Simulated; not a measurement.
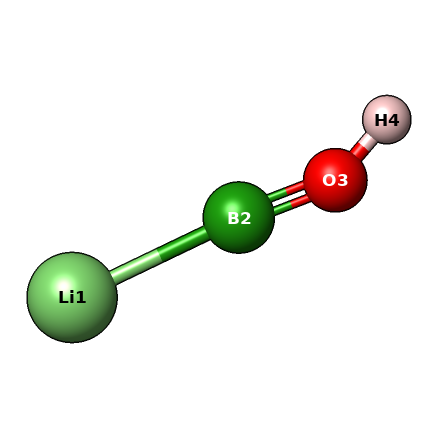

Numbered structure. Charge +1, singlet. The geometry was computed by an optimisation with PBE0-D4/def2-TZVP. No frequency run is at hand to confirm it as a minimum.

List the bonds and their lengths.

```json
{"bond": "Li1–B2", "length (Å)": "2.231"}
{"bond": "B2–O3", "length (Å)": "1.249"}
{"bond": "O3–H4", "length (Å)": "0.961"}
```

Run time: the PBE0-D4/def2-TZVP relaxation behind this (4 atoms in its input) needed 4.1 s of wall time on 2 threads of AMD EPYC 9R45. The host was shared with other jobs. The program was a development build.
